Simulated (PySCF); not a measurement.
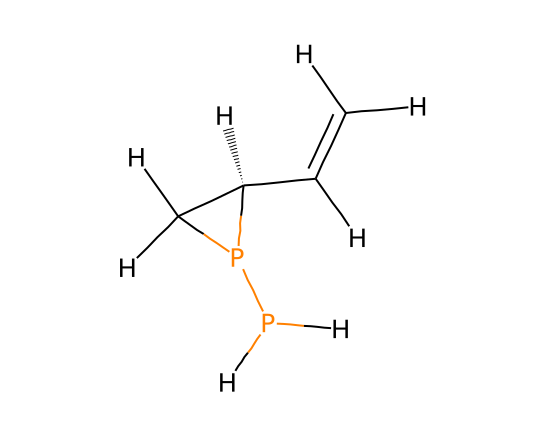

Computed geometry: GFN2-xTB optimisation. No frequency run is at hand to confirm it as a minimum. Method: B3LYP/pcJ-1, gas phase (PySCF 2.14.0).

What does the calculation give?

The species is C₄H₈P₂ (`C=C[C@@H]1CP1P`).
- dipole moment: 0.37 D

The geometry is semi-empirical. Around P such bond lengths and angles can be off by a tenth of an ångström or more and by several degrees, and values that hang on the shape move with them.

The B3LYP/pcJ-1 indirect spin-spin coupling run behind this (14 atoms in its input) took 81 s of wall time on one thread (processor not recorded).
